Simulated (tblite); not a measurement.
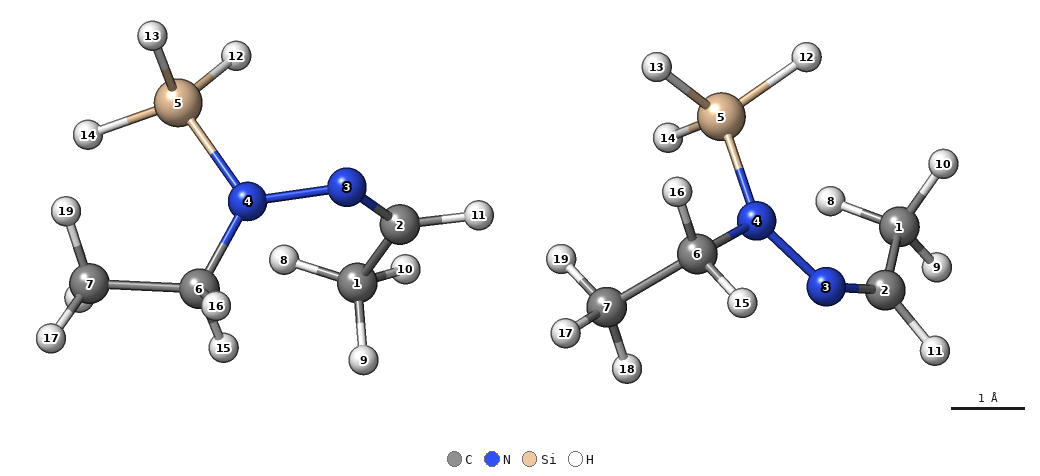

Two geometries of C₄H₁₂N₂Si, drawn at one scale. One is the start of a relaxation, the other its converged end. A ball-and-stick model, seen from a free direction.

These are results of tblite, GFN2-xTB geometry optimisation, gas phase, not measurements. 

> Which of the two is the end point?

The right one is the relaxed one. Over 174 geometry steps the energy falls by 111.2 kJ/mol. The atom that moves furthest after the best rigid fit is H9 (2.16 Å). Largest moves by element: H 2.16 Å, N 1.53 Å, C 1.11 Å, Si 0.43 Å. Near-neighbour distances that change, for instance: N4–Si5 1.804 → 1.743 Å, C1–H10 1.142 → 1.090 Å, N3–N4 1.388 → 1.346 Å, C2–N3 1.290 → 1.263 Å. Bond angles that change, for instance: N3–N4–Si5 116.1° → 131.9°, N3–N4–C6 124.1° → 109.2°, C2–N3–N4 117.7° → 128.7°. Groups turn about N3–N4 by about 95°, N4–C6 by about 85°, N4–Si5 by about 80°.

Cost: the GFN2-xTB geometry optimisation behind this (19 atoms in its input) took 1.2 s (wall time) on one thread of Arm Neoverse V1, with a peak memory of 0.18 GiB. The host was shared, so the time is rough.
